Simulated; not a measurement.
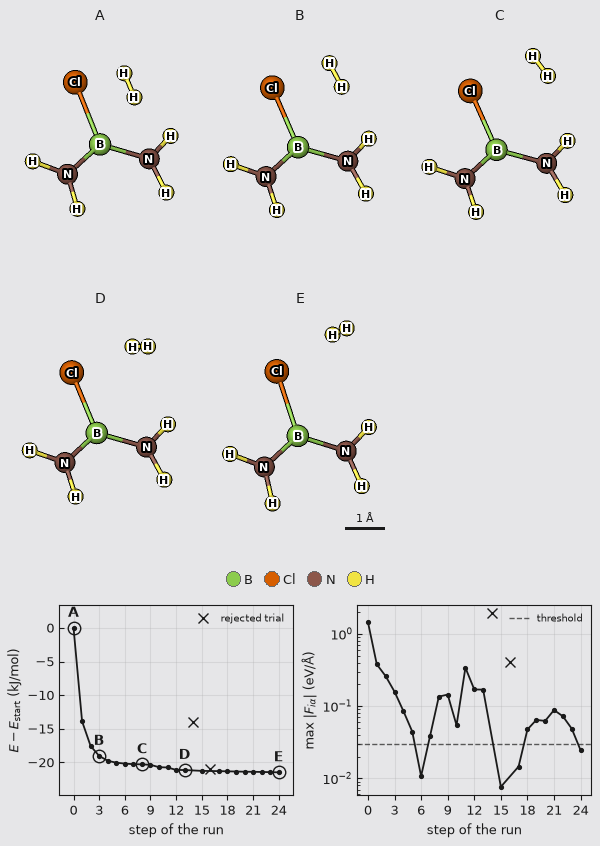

Frames of a relaxation of BN2H6Cl, marked on the history of the run. Style: ball-and-stick. Shown at a tilt.

The run was meant to prepare an end point of a later path (reaction) calculation, from a guessed geometry; whether the relaxed structure still is that end point isn't judged here.

These are results of RKS PBE/6-31G* in the program, not measurements. Settings: no spin polarisation; force threshold 0.03 eV/Å; at most 50 steps.

**Describe the path.**

The atom that moves furthest after the best rigid fit is an H atom (1.65 Å). Largest moves by element: H 1.65 Å, N 0.33 Å, B 0.27 Å, Cl 0.18 Å. Some distances before and after: H–H 0.712 → 0.751 Å, B–Cl 1.842 → 1.813 Å. Over 22 accepted moves (24 points after the start) the energy falls by 21.5 kJ/mol. Largest force component: 1.5 eV/Å at the start, 0.024 eV/Å at the end. The line search rejected the trial steps at points 14, 16 of the run, counted from 0. The forces were under the threshold at step 6 (counted from 0), but the run went on from there. From step 0 to 3: an H atom moves most (0.52 Å), energy −19.0 kJ/mol. From step 3 to 8: an H atom moves most (0.44 Å), energy −1.26 kJ/mol. From step 8 to 13: an H atom moves most (0.34 Å), energy −0.84 kJ/mol. From step 13 to 24: an H atom moves most (0.43 Å), energy −0.34 kJ/mol.

| step | E − E(0), kJ/mol | largest force component, eV/Å | note |
| --- | --- | --- | --- |
| 0 | 0.00 | 1.4564 |  |
| 1 | -13.90 | 0.3782 |  |
| 2 | -17.57 | 0.2594 |  |
| 3 | -19.04 | 0.1584 |  |
| 4 | -19.76 | 0.0855 |  |
| 5 | -20.04 | 0.0444 |  |
| 6 | -20.18 | 0.0107 |  |
| 7 | -20.26 | 0.0380 |  |
| 8 | -20.29 | 0.1352 |  |
| 9 | -20.36 | 0.1442 |  |
| 10 | -20.71 | 0.0543 |  |
| 11 | -20.75 | 0.3396 |  |
| 12 | -21.12 | 0.1698 |  |
| 13 | -21.13 | 0.1689 |  |
| 14 | -13.94 | 1.9140 | rejected |
| 15 | -21.26 | 0.0076 |  |
| 16 | -21.05 | 0.4137 | rejected |
| 17 | -21.30 | 0.0146 |  |
| 18 | -21.33 | 0.0475 |  |
| 19 | -21.35 | 0.0643 |  |
| 20 | -21.38 | 0.0624 |  |
| 21 | -21.40 | 0.0881 |  |
| 22 | -21.42 | 0.0722 |  |
| 23 | -21.45 | 0.0487 |  |
| 24 | -21.48 | 0.0244 |  |

Limits of the set-up: the start holds two separate molecules, 2.4 Å apart at their closest, whose relative position is a soft coordinate and is computed without a dispersion correction.

The PBE/6-31G* relaxation behind this (10 atoms in its input) took 59 s (wall time) on one thread of Arm Neoverse V2, with a peak memory of 0.12 GiB. The command was `dft run input.yaml --threads 1 --pin off --max-ram 2048MiB --backend cpu --events-out ev --progress --plain --runs-dir out`. The host was shared, so the time is rough. The program was a development build.
